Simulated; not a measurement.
**Nb2N(OH)2 MXene monolayer in a perpendicular field**

Aim: how the Nb2N(OH)2 MXene monolayer screens a field along its normal, and what the field does to its bands. A positive field points along +c.

Program: an electronic-structure code. Level of theory: plane-wave DFT, PBE-D3(BJ), built-in PAW. Results are calculated unless marked as measured.

## 1. The structure

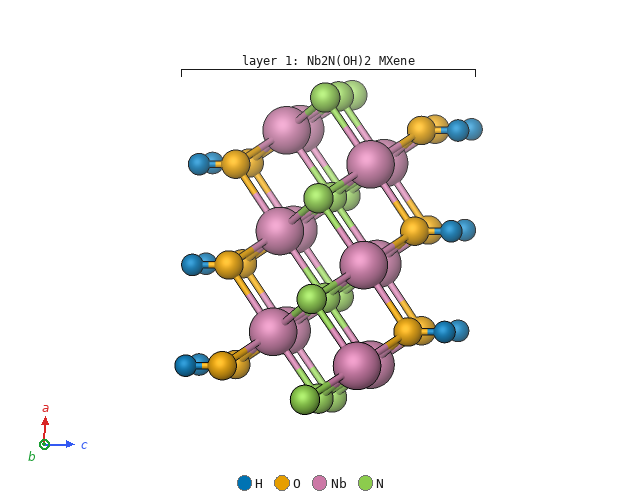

Start, viewed from the side, with the c axis across the page; hydrogen blue, oxygen orange, niobium pink, nitrogen green. 3×2×1 cells are drawn. Some periodic images of atoms are drawn too.

The cell holds 7 atoms: 2 H, 2 O, 2 Nb and 1 N. Its edges and angles: a = 3.079 Å, b = 3.079 Å, c = 44.558 Å, α = 90.0°, β = 90.0°, γ = 120.0°. Vacuum lies along c.

## 2. Relaxing the slab

The starting cell is a guess, so the in-plane lattice and the atoms are relaxed first, with the slab cut off from its images along the normal.

File input.yaml:

```yaml
crystal:
  lattice:
    - [3.079076, 0.0, 0.0]
    - [-1.539538, 2.6665580362, 0.0]
    - [0.0, 0.0, 44.5581836167]
  atoms:
    - { symbol: H, position: [0.3333333333, 0.6666666667, 0.4241645073] }
    - { symbol: O, position: [0.3333333333, 0.6666666667, 0.4461582225] }
    - { symbol: Nb, position: [0.6666666667, 0.3333333333, 0.4727340466], spin: 1.0 }
    - { symbol: "N", position: [0.0, 0.0, 0.5] }
    - { symbol: Nb, position: [0.3333333333, 0.6666666667, 0.5272659534], spin: 1.0 }
    - { symbol: O, position: [0.6666666667, 0.3333333333, 0.5538417775] }
    - { symbol: H, position: [0.6666666667, 0.3333333333, 0.5758354927] }
  periodic: [true, true, false]
magnetization:
  spin_polarized: true
kpoints:
  mp_grid: { grid: [12, 12, 1] }
hamiltonian:
  xc: pbe
  dispersion: d3bj
scf:
  occupations: { method: fermi_dirac, width: 0.05 }
  convergence: { dr2_threshold: 1.0e-09 }
relax:
  f_tol: 0.004
  max_steps: 90
  cell: {}
output:
  write_potential: true
  write_density: true
  volumetric_format: npy
```

Command:

```bash
dft run input.yaml --threads 2 --pin off --max-ram 3072MiB --backend cpu --events-out ev --progress --plain --runs-dir out
```

Numbers of over 12 decimals in the logs are rounded to 6 here.

Log:

```text
Warning: relax.cell: scf.convergence.dr2_threshold = 1e-9 eV is looser than the 2.49255156039e-10 eV advised for a relaxation that steers and ends on the stress (1e-10 eV for each atom of the cell: 7, times the square of relax.cell.stress_2d_tol = 0.05 N/m over 16.8 Å (the atoms' height at the walk's start and 5 Å past either face), 2.984e-2 GPa, over a crystal's default 0.05). What an SCF threshold leaves in a stress goes as its square root, and in the free energy as the threshold itself, and one threshold admits the most on a small cell: [figures from the program's tests cut] Set scf.convergence.dr2_threshold to 2.49255156039e-10 eV or tighter. [rest of the remark cut]
Engine: dft, aarch64-unknown-linux-gnu
Pseudopotentials: kind: paw
Pseudopotential: H, paw, valence charge 1, recommended cutoff 420 eV (normal), H.paw
Pseudopotential: O, paw, valence charge 6, recommended cutoff 420 eV (normal), O.paw
Pseudopotential: Nb, paw, valence charge 13, recommended cutoff 420 eV (normal), Nb.paw
Pseudopotential: N, paw, valence charge 5, recommended cutoff 420 eV (normal), N.paw
Functional definition: PBE
  parameter kappa = 0.804
  parameter beta = 0.066725
  exchange = pbe_x(kappa = kappa, mu = beta*pi^2/3)
  correlation = pbe_c(beta = beta)
Crystal: 7 atoms, lattice volume = 365.847 Å³
Basis set: ecut = 420 eV, 7097 PW (Γ), exchange–correlation on 48×48×600 points (8 copies of the dense FFT grid, shifted against one another)
Bands: 31, of which v1, the nominal top of the filled ones, is band 23 counted from 1 (22 counted from 0)
Symmetry: 12 space group operations
Space group: P-3m1 (ITA 164), of the structure as read, at distance tolerance 7.2e-5 Å
Magnetic group: BNS 164.85 (UNI 1315), of the structure as read, at distance tolerance 7.2e-5 Å
k-points: 19 of 144
Non-local potential: H, projectors of the file, l = 0: 2, l = 1: 1
Non-local potential: O, projectors of the file, l = 0: 2, l = 1: 2, l = 2: 1
Non-local potential: Nb, projectors of the file, l = 0: 3, l = 1: 2, l = 2: 2, l = 3: 1
Non-local potential: N, projectors of the file, l = 0: 2, l = 1: 2, l = 2: 1
PAW form: soft (Blöchl's): semilocal exchange-correlation on the pseudo side does not see the compensation charge
PAW one-centre angular grid: H, 110 points (default); XC on 64 Gauss nodes
PAW one-centre angular grid: O, 110 points (default); XC on 64 Gauss nodes
PAW one-centre angular grid: Nb, 590 points (default); XC on 64 Gauss nodes
PAW one-centre angular grid: N, 110 points (default); XC on 64 Gauss nodes
Initial density: superposition of atomic densities (neutral atoms: chi_scale 0, normalization atom)
Starting moments: Σ|m| = 2 μB on 2 of 7 sites
Initial wavefunctions: pseudopotential atomic-orbital guess
Functional: x = pbe(κ = 0.804, μ = 0.219515), c = pbe(β = 0.066725)
SCF iter   1: F=—  HF=-10665.896058 eV  |F-HF|=—  |Δ(HF+E_count)|=         —  Δρ=3.97e-2 (↑3.97e-2 ↓3.71e-2)  dr2=3.07e1  dr2_m=9.31e-2  M=1.042 μB ∫|m|=1.074 μB  β_m=0.30  ethr=3.10e-3  ⟨swp⟩=17.2  Hψ=9734  notcnv=0
Mixer restart at iter 1: flushing history
preconditioner: auto → LDOS  [metal: Δε(μ)=0.028 eV  Ē_g=11.542 eV  σ=0.050 eV  W_gap=0.14  n_scr=26 (ndim 8)  ℏωp=9.7 eV  f_vac=0.789  D(μ)=2.40/eV (n_scr^D=14)]
spin=Collinear: LDOS preconditioning applied to the charge; magnetization (m = ρ↑ − ρ↓) channel mixes plain (no charge-response kernel on spin).
SCF iter   2: F=—  HF=-10660.655726 eV  |F-HF|=—  |Δ(HF+E_count)|=    5.24e0  Δρ=2.43e-2 (↑2.43e-2 ↓2.22e-2)  dr2=1.19e1  dr2_m=4.57e-2  M=1.052 μB ∫|m|=1.082 μB  β_m=0.47  ethr=3.10e-3  ⟨swp⟩=5.2  Hψ=3425  notcnv=0  defer=55
SCF iter   3: F=—  HF=-10658.865755 eV  |F-HF|=—  |Δ(HF+E_count)|=    1.79e0  Δρ=1.05e-2 (↑1.05e-2 ↓7.12e-3)  dr2=1.03e1  dr2_m=3.07e-2  M=0.610 μB ∫|m|=0.666 μB  β_m=0.63  ethr=3.10e-3  ⟨swp⟩=7.5  Hψ=4383  notcnv=0  defer=56
SCF iter   4: F=—  HF=-10658.628779 eV  |F-HF|=—  |Δ(HF+E_count)|=   2.37e-1  Δρ=5.50e-3 (↑5.50e-3 ↓3.39e-3)  dr2=3.04e0  dr2_m=1.28e-2  M=0.599 μB ∫|m|=0.639 μB  β_m=0.76  ethr=3.10e-3  ⟨swp⟩=5.9  Hψ=2665  notcnv=0  defer=46
SCF iter   5: F=—  HF=-10658.547416 eV  |F-HF|=—  |Δ(HF+E_count)|=   8.14e-2  Δρ=2.48e-3 (↑2.48e-3 ↓1.13e-3)  dr2=6.79e-1  dr2_m=5.77e-3  M=0.521 μB ∫|m|=0.545 μB  β_m=0.88  ethr=3.10e-3  ⟨swp⟩=4.0  Hψ=1953  notcnv=0  defer=44
SCF iter   6: F=—  HF=-10658.530848 eV  |F-HF|=—  |Δ(HF+E_count)|=   1.66e-2  Δρ=1.17e-3 (↑1.17e-3 ↓7.62e-4)  dr2=6.68e-2  dr2_m=2.94e-3  M=0.361 μB ∫|m|=0.380 μB  β_m=0.94  ethr=1.51e-3  ⟨swp⟩=4.9  Hψ=2247  notcnv=0  defer=60
SCF iter   7: F=—  HF=-10658.533210 eV  |F-HF|=—  |Δ(HF+E_count)|=         —  Δρ=1.17e-3 (↑1.17e-3 ↓1.15e-3)  dr2=3.75e-3  dr2_m=4.42e-3  M=0.118 μB ∫|m|=0.135 μB  β_m=0.94  ethr=1.49e-4  ⟨swp⟩=5.7  Hψ=2587  notcnv=0  defer=54
SCF iter   8: F=—  HF=-10658.534107 eV  |F-HF|=—  |Δ(HF+E_count)|=   8.98e-4  Δρ=3.34e-4 (↑3.07e-4 ↓3.34e-4)  dr2=3.25e-4  dr2_m=3.23e-4  M=0.042 μB ∫|m|=0.048 μB  β_m=0.97  ethr=8.33e-6  ⟨swp⟩=4.0  Hψ=2859  notcnv=0  defer=44
SCF iter   9: F=—  HF=-10658.534784 eV  |F-HF|=—  |Δ(HF+E_count)|=   6.77e-4  Δρ=6.52e-5 (↑6.52e-5 ↓6.37e-5)  dr2=2.83e-4  dr2_m=3.83e-6  M=0.004 μB ∫|m|=0.006 μB  β_m=0.99  ethr=7.22e-7  ⟨swp⟩=4.3  Hψ=3089  notcnv=0  defer=44
SCF iter  10: F=—  HF=-10658.534895 eV  |F-HF|=—  |Δ(HF+E_count)|=   1.11e-4  Δρ=4.88e-5 (↑4.88e-5 ↓4.42e-5)  dr2=1.95e-4  dr2_m=3.90e-6  M=-0.001 μB ∫|m|=0.003 μB  β_m=0.99  ethr=6.30e-7  ⟨swp⟩=3.6  Hψ=2382  notcnv=0  defer=44
SCF iter  11: F=—  HF=-10658.534925 eV  |F-HF|=—  |Δ(HF+E_count)|=   2.98e-5  Δρ=1.95e-5 (↑1.62e-5 ↓1.95e-5)  dr2=7.28e-6  dr2_m=1.13e-7  M=0.000 μB ∫|m|=0.000 μB  β_m=0.97  ethr=4.34e-7  ⟨swp⟩=2.9  Hψ=1828  notcnv=0  defer=44
SCF iter  12: F=—  HF=-10658.535015 eV  |F-HF|=—  |Δ(HF+E_count)|=   9.02e-5  Δρ=7.56e-6 (↑7.15e-6 ↓7.56e-6)  dr2=1.89e-6  dr2_m=6.78e-9  M=-0.000 μB ∫|m|=0.000 μB  β_m=0.88  ethr=1.62e-8  ⟨swp⟩=3.9  Hψ=2713  notcnv=0  defer=44
SCF iter  13: F=—  HF=-10658.535017 eV  |F-HF|=—  |Δ(HF+E_count)|=   2.04e-6  Δρ=2.47e-6 (↑2.26e-6 ↓2.47e-6)  dr2=2.01e-7  dr2_m=6.97e-9  M=-0.000 μB ∫|m|=0.000 μB  β_m=0.94  ethr=4.20e-9  ⟨swp⟩=3.0  Hψ=2084  notcnv=0  defer=44
SCF iter  14: F=—  HF=-10658.535018 eV  |F-HF|=—  |Δ(HF+E_count)|=   5.38e-7  Δρ=1.29e-6 (↑8.99e-7 ↓1.29e-6)  dr2=1.35e-8  dr2_m=4.56e-10  M=0.000 μB ∫|m|=0.000 μB  β_m=0.83  ethr=4.47e-10  ⟨swp⟩=3.5  Hψ=2362  notcnv=0  defer=44
[...]
relax step  12: F+E_penalty+E_count = -10659.39608443 eV  Δ(F+E_penalty+E_count) = +2.267e-4 eV  max|allowed force component| = 9.532e-4 eV/Å  Δτ_max = 0.0005 Å  P = -0.001 N/m  Ω = 405.462 Å³  energy of the carried Pulay correction = -1.968e-3 eV  fix = [c, alpha, beta]  reactions: c -0.000 N/m  (7 SCF iters, accepted)
iter 1 solved again at ethr=1.12e-7 eV; its pass at ethr=3.10e-3 eV (dr2=5.05e-5 eV) is discarded
SCF iter   1: F=—  HF=-10659.397191 eV  |F-HF|=—  |Δ(HF+E_count)|=         —  Δρ=1.78e-5 (↑1.78e-5 ↓1.78e-5)  dr2=1.98e-6  dr2_m=3.16e-11  M=0.000 μB ∫|m|=0.000 μB  β_m=0.65  ethr=1.12e-7  ⟨swp⟩=7.3  Hψ=14874  notcnv=0
preconditioner: auto → LDOS  [metal: Δε(μ)=0.099 eV  Ē_g=9.114 eV  σ=0.050 eV  W_gap=0.45  n_scr=22 (ndim 8)  ℏωp=9.2 eV  f_vac=0.797  D(μ)=2.40/eV (n_scr^D=14)]
spin=Collinear: LDOS preconditioning applied to the charge; magnetization (m = ρ↑ − ρ↓) channel mixes plain (no charge-response kernel on spin).
SCF iter   2: F=—  HF=-10659.397689 eV  |F-HF|=—  |Δ(HF+E_count)|=   4.97e-4  Δρ=6.15e-6 (↑6.13e-6 ↓6.15e-6)  dr2=1.81e-7  dr2_m=9.06e-12  M=0.000 μB ∫|m|=0.000 μB  β_m=0.47  ethr=4.40e-9  ⟨swp⟩=4.3  Hψ=2578  notcnv=0
SCF iter   3: F=—  HF=-10659.397813 eV  |F-HF|=—  |Δ(HF+E_count)|=   1.25e-4  Δρ=3.71e-6 (↑3.70e-6 ↓3.71e-6)  dr2=1.29e-7  dr2_m=4.62e-12  M=-0.000 μB ∫|m|=0.000 μB  β_m=0.73  ethr=4.03e-10  ⟨swp⟩=3.6  Hψ=1947  notcnv=0
SCF iter   4: F=—  HF=-10659.397915 eV  |F-HF|=—  |Δ(HF+E_count)|=   1.01e-4  Δρ=1.40e-6 (↑1.39e-6 ↓1.40e-6)  dr2=7.11e-8  dr2_m=7.46e-13  M=-0.000 μB ∫|m|=0.000 μB  β_m=0.79  ethr=2.87e-10  ⟨swp⟩=3.8  Hψ=1975  notcnv=0
SCF iter   5: F=—  HF=-10659.397940 eV  |F-HF|=—  |Δ(HF+E_count)|=   2.53e-5  Δρ=5.54e-7 (↑5.50e-7 ↓5.54e-7)  dr2=2.90e-8  dr2_m=1.85e-13  M=-0.000 μB ∫|m|=0.000 μB  β_m=0.89  ethr=1.58e-10  ⟨swp⟩=2.8  Hψ=1863  notcnv=0
SCF iter   6: F=—  HF=-10659.397942 eV  |F-HF|=—  |Δ(HF+E_count)|=   2.34e-6  Δρ=3.00e-7 (↑3.00e-7 ↓2.97e-7)  dr2=6.56e-9  dr2_m=5.43e-14  M=-0.000 μB ∫|m|=0.000 μB  β_m=0.84  ethr=6.45e-11  ⟨swp⟩=2.3  Hψ=1568  notcnv=0
SCF iter   7: F=—  HF=-10659.397943 eV  |F-HF|=—  |Δ(HF+E_count)|=   5.27e-7  Δρ=7.85e-8 (↑7.85e-8 ↓7.82e-8)  dr2=1.85e-9  dr2_m=1.15e-14  M=-0.000 μB ∫|m|=0.000 μB  β_m=0.92  ethr=1.46e-11  ⟨swp⟩=2.9  Hψ=1925  notcnv=0
SCF iter   8: F=-10659.397943 eV  HF=-10659.397943 eV  |F-HF|=2.18e-10  |Δ(HF+E_count)|=   1.86e-8  Δρ=3.45e-8 (↑3.39e-8 ↓3.45e-8)  dr2=1.19e-10  dr2_m=4.75e-15  M=-0.000 μB ∫|m|=0.000 μB  ethr=2.22e-12  ⟨swp⟩=17.0  Hψ=8552  notcnv=0
the starting moments were not kept: the SCF closed with an absolute magnetisation of 7.1e-8 μB, where they sum to 2 μB in size (2 sites). That is at most 0.1 of that sum. Measured as dr2_m measures the in/out step, that magnetisation stands 3.4e-16 eV from none, at or under the dr2_threshold of 1.0e-9 eV: it is no larger than a step whose dr2_m would equal this threshold.
SCF 13 converged in 8 iterations: F = -10659.397943 eV  dr2 = 1.19e-10
relax step  13: F+E_penalty+E_count = -10659.39794284 eV  Δ(F+E_penalty+E_count) = -1.858e-3 eV  max|allowed force component| = 1.215e-3 eV/Å  Δτ_max = 0.0000 Å  P = +0.008 N/m  Ω = 405.462 Å³  fix = [c, alpha, beta]  reactions: c +0.000 N/m  stress off target by 8.24e-3 N/m on what of the cell is left free  SCF on the basis re-selected at this cell (its energy is not comparable with the rows above)  (8 SCF iters)
basis re-selected at this cell: Δ(F+E_penalty+E_count) = -1.858e-3 eV, ΔP = +0.010 N/m vs the last step (what re-selecting the basis moved, of the pressure what is left beyond the Pulay correction that the steps carried, after the strain that the cell walked since its last selection, with what the two solves' SCF thresholds leave and, on support functions, any second-order correction that the steps lacked; it is no m [...]
WARN: The output density's exchange-correlation potential varies sharply where the density is thin. Do not read a vacuum level from v_tot or v_xc, or from such a field of the output density. On a cell that repeats whose density bears no net charge and no dipole along the vacuum's axis use v_es (v_loc + v_h of the components); under efield.dipole_correction with no amplitude use v_es + v_field, which holds any externa [...]
SCF converged after 8 iterations
Magnetization: -0.0000 μB (22.5000 up, 22.5000 down)
Absolute magnetization: 0.0000 μB (∫|ρ↑−ρ↓|, with the PAW one-centre terms)
Spin contamination: 0.0000 ħ² per cell (⟨S²⟩ above its minimum at these occupations)
Per-site moments (μB) at R_I (Å): [(-2.1060874658286334e-9, 0.402624), (2.1988008967093156e-9, 0.402624), (-3.509814344604299e-9, 0.883336), (3.93316597789053e-9, 0.883336), (-3.5098143370030872e-9, 0.883336), (2.1988008729738812e-9, 0.402624), (-2.1060874722078834e-9, 0.402624)]
Free energy (F): -10659.397943 eV
Harris-Foulkes:  -10659.397943 eV  (|F-HF|=2.18e-10)
Internal energy: -10659.378060 eV  (E = F + TS)
E sigma→0 (E₀):  -10659.388002 eV
Entropy (-TS):   -0.019883 eV (-2.840 meV/atom)
Fermi energy:    -2.443708 eV
--- Per-component energies (eV) ---
  E_band       = -986.731060
  E_kinetic    = 1303.773050
  E_local      = -188108.058143  (includes V_loc(G=0)·N_el)
  E_nonlocal   = 384.775516
  E_hartree    = 93227.158728
  E_xc         = -576.960279
  E_vxc        = -714.317109  (∫ρ·V_xc dr)
  E_paw        = -6591.966471  (= ΣΔE_a)
  E_vpaw       = -307.224466  (= ΣTr[D̂ρ^β])
  E_aug_tail   = 0.002685  (compensation charges beyond the density's cutoff)
  E_ewald      = 89703.283266
  E_disp       = -1.386412  (pairwise vdW)
  E_smearing   = -0.019883  (= −TS)
  E_closure    = -0.000000  (closes the sum)
  Σ components = -10659.397943   (vs F -10659.397943, Δ=0.00e0)
--- Forces (eV/Å), atoms counted from 1 ---
  atom   1  H      0.00000000     0.00000000     0.00121508
  atom   2  O      0.00000000     0.00000000    -0.00056043
  atom   3  Nb    -0.00000000    -0.00000000    -0.00014840
  atom   4  N      0.00000000     0.00000000     0.00000000
  atom   5  Nb     0.00000000     0.00000000     0.00014840
  atom   6  O      0.00000000    -0.00000000     0.00056043
  atom   7  H      0.00000000    -0.00000000    -0.00121508
  max |Σ_I F_I| component: 9.25e-18 eV/Å
--- 2D stress c σ (N/m, compression-positive) ---
        0.008245       0.000000      -0.000000
        0.000000       0.008245       0.000000
       -0.000000       0.000000       0.000000
  P = ½ c Tr σ = 0.0082 N/m
--- Band table (eV; the first three rows and the last of 38) ---
  k-point 0 ↑: bands = [... 19 lower, -7.4051, -4.6235, -4.6235, -2.9350, -2.6969, -2.6055, -2.2166, -1.0223, ... 4 higher]
  k-point 1 ↑: bands = [... 19 lower, -7.5110, -4.7581, -4.4594, -2.9304, -2.5684, -2.5052, -2.0700, -1.1164, ... 4 higher]
  k-point 2 ↑: bands = [... 19 lower, -7.7243, -5.1081, -4.0364, -2.9812, -2.4040, -2.1127, -1.6430, -1.1772, ... 4 higher]
  k-point 18 ↓: bands = [... 19 lower, -8.4140, -3.9353, -3.9353, -3.4590, -0.8704, -0.8704, -0.2168, 0.8295, ... 4 higher]
  the weakly bound empty levels are not read free of the cell's end (no_gap_told)
--- Relaxed structure (11 steps of the walk, 10 accepted, 2 SCFs on fresh bases) ---
  F+E_penalty+E_count = -10659.39794284 eV   max|allowed force component| = 1.215e-3 eV/Å   (the final SCF, on the basis selected at the relaxed cell)
  cell:  # Å, volume = 405.4621 Å³
    - [3.241500, 0.0, 0]
    - [-1.620750, 2.807222, 0]
    - [0, 0, 44.5581836167]
  atoms:
    - { symbol: H, position: [0.333333, 0.666667, 0.425362] }
    - { symbol: O, position: [0.333333, 0.666667, 0.447267] }
    - { symbol: Nb, position: [0.666667, 0.333333, 0.476642] }
    - { symbol: N, position: [0, 0, 0.5] }
    - { symbol: Nb, position: [0.333333, 0.666667, 0.523358] }
    - { symbol: O, position: [0.666667, 0.333333, 0.552733] }
    - { symbol: H, position: [0.666667, 0.333333, 0.574638] }
```

Wall time 4.4 min (2 threads of Arm Neoverse V1, shared host); peak memory 0.91 GiB.

Step by step:

```csv
step,energy less that of the first step (eV),largest force component (eV/Å),volume (Å³)
1,0.0000,2.7448,365.85
2,-0.4779,0.2927,366.42
3,-0.4856,0.2841,369.36
4,-0.5212,1.1296,373.92
5,-0.7941,0.3477,392.37
6,-0.7829,0.8145,407.05
7,-0.8153,0.1339,400.69
8,-0.8161,0.0230,402.59
9,-0.8162,0.0034,402.54
10*,-0.8613,0.0060,402.54
11,-0.8613,0.0060,405.09
12,-0.8611,0.0010,405.46
13*,-0.8629,0.0012,405.46
```

Relaxation steps marked * repeat the geometry before them on a plane-wave basis chosen anew for their cell, so energy and pressure can jump there. Relaxation step 6 was tried and not accepted.

Forces are held to the 12 operations that the run works with; a distortion that breaks them can't arise in this run.

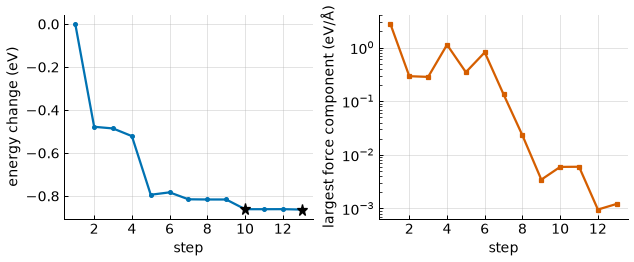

Energy and largest force along the relaxation. Stars mark steps on a basis chosen anew.

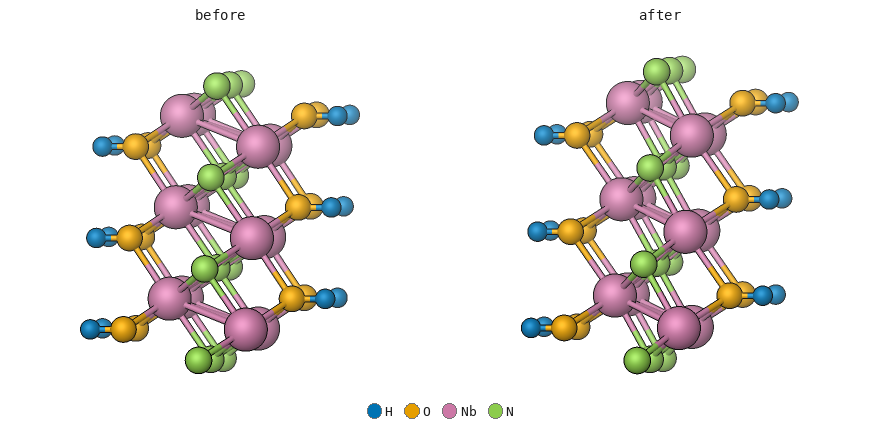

Before and after, at one scale.

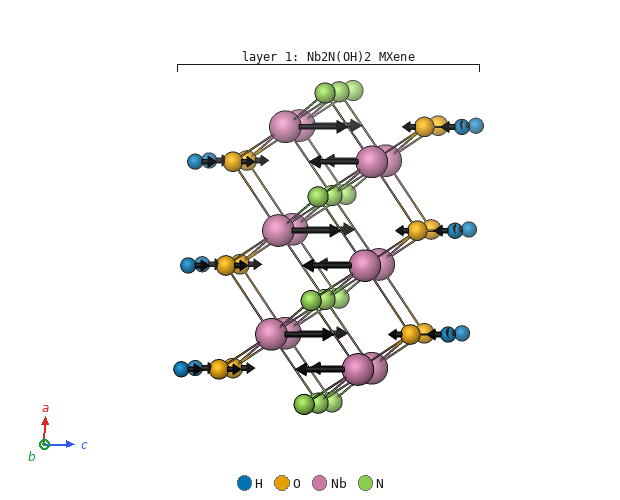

Displacements in the relaxation, exaggerated, measured against the changing cell; the longest in the cell stands for 0.17 Å. 3×2×1 cells are drawn. Some periodic images of atoms are drawn too.

```csv
cell as run,before,after,change
a (Å),3.079,3.242,+5.3 %
b (Å),3.079,3.242,+5.3 %
```

The atoms that moved most (Å, along periodic axes as changes of fractional coordinates times the final cell, across vacuum about the mean position):

```csv
atom,dx,dy,dz,length
Nb3,0.000,0.000,0.174,0.174
Nb5,0.000,0.000,-0.174,0.174
H1,0.000,0.000,0.053,0.053
H7,0.000,0.000,-0.053,0.053
O6,0.000,0.000,-0.049,0.049
O2,0.000,0.000,0.049,0.049
```

Numbers from this step:

| Quantity | Value |
| --- | --- |
| energy at zero smearing | -10659.3880 eV |

The lattice constant a goes from 3.079 to 3.242 Å.

(Continued in part 2 of 2.)

[Logs are printed without paths, hosts, clocks, repeated set-up lines and the standing remarks that a program may print on its own settings, such as how far it seeks lower states.]

[Hosts, paths, dates, database ids (printed as entryN), source tags and the programs' standing remarks are cut or masked in the printed files.]

[Maps of the electrostatic potential energy from the program leave out the sawtooth potential of an applied field or a dipole correction, so their vacuum need not be flat; planar profiles and work functions include it.]
